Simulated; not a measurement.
System: Ni3PdC.

The calculation's input:

```
crystal:
  lattice:
    - [3.8045635417, 0.0, 0.0]
    - [0.0, 3.8045635417, 0.0]
    - [0.0, 0.0, 3.8045635417]
  atoms:
    - { symbol: Pd, position: [0.0, 0.0, 0.0] }
    - { symbol: C, position: [0.5, 0.5, 0.5] }
    - { symbol: Ni, position: [0.5, 0.5, 0.0], spin: 1.0 }
    - { symbol: Ni, position: [0.5, 0.0, 0.5], spin: 1.0 }
    - { symbol: Ni, position: [0.0, 0.5, 0.5], spin: -1.0 }
basis:
  ecutwfc: 420
kpoints:
  mp_grid: { grid: [10, 10, 10] }
hamiltonian:
  xc: pbe
scf:
  occupations: { method: gaussian, width: 0.1 }
  lower_state_search: "off"
output:
  forces: true
  stress: true
  eigenvalues: true
  populations: true
  write_density: true
  write_potential: true
  elf: true
  volumetric_format: npy
magnetization:
  spin_polarized: true
```

Command:

```sh
dft run input.yaml --threads 1 --pin off --max-ram 2560MiB --backend cpu --events-out ev --progress --plain --runs-dir out
```

Below, planes, directions and counts refer to the conventional cell (a = 3.80 Å, b = 3.80 Å, c = 3.80 Å, α = 90.00°, β = 90.00°, γ = 90.00°).

Space group Pm-3m (the run itself found P4/mmm); started from the antiperovskite prototype, which need not be the ambient phase; the program warned that a starting moment wasn't kept; spin-polarised, but the moments vanished.

Method: DFT PBE, scalar-relativistic, plane waves, PAW.

Q: Predict the valence pseudo-density and electron localisation function between the atoms.

A: Ni–C (1.90 Å): the density is about 0.81 e/Å³ at the midpoint; the ELF peaks at about 0.75 in the valence shell of C, 0.6 Å from its nucleus, and is about 0.30 at the midpoint.
Ni–Pd (2.69 Å): ρ is about 0.28 e/Å³ halfway; the ELF is about 0.20 at the midpoint: no localised pair shows between them.

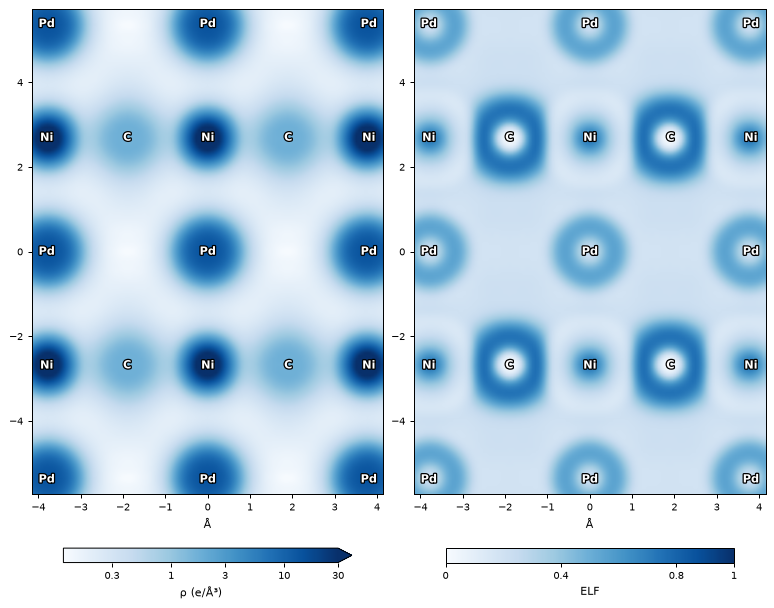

Computed valence pseudo-density and electron localisation function on the (011) plane of the conventional cell, in this order. 

In a PAW calculation such maps are meaningful between the atoms, not at the nuclei.

The PBE single point behind this (5 atoms in its input) took 1.7 min of wall time on one thread of Arm Neoverse V2, with a peak memory of 0.67 GiB. The host was shared, and the program was a development build.
